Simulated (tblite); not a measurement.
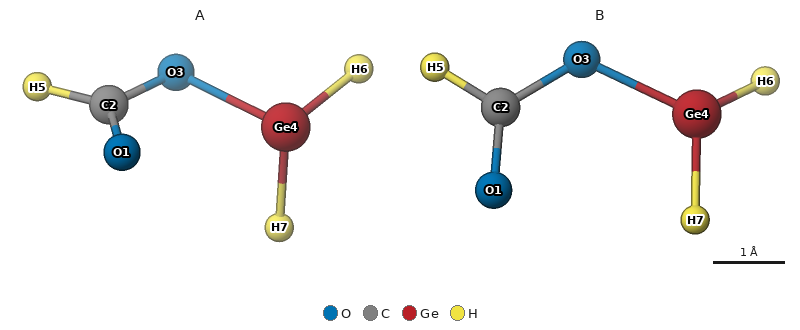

Two geometries of CH3GeO2 (multiplicity 2), drawn at one scale. One is the start of a relaxation, the other its converged end. A ball-and-stick model, seen at a tilt.

Computed with tblite, GFN2-xTB geometry optimisation, gas phase. 

Q: Which of the two is the end point?

A: Structure A is the relaxed one. After 55 geometry steps the energy has fallen by 0.772 eV. The largest move after the best rigid fit is that of O1, 0.90 Å. By element the largest moves are O 0.90 Å, H 0.71 Å, Ge 0.36 Å, C 0.12 Å. Some distances before and after: O1–Ge4 3.117 → 2.481 Å, O3–Ge4 1.821 → 1.970 Å, C2–O3 1.366 → 1.273 Å, Ge4–H7 1.522 → 1.588 Å. Bond angles that change, for instance: C2–O3–Ge4 121.6° → 101.0°, O3–Ge4–H7 115.1° → 96.1°, O3–Ge4–H6 110.8° → 92.3°. Among other motions, groups turn about O3–Ge4 by about 60°.

Time and hardware: the GFN2-xTB geometry optimisation behind this (7 atoms in its input) took 0.17 s on one thread of Arm Neoverse V1, with a peak memory of 0.17 GiB. The host was shared with other jobs, which can slow a run.
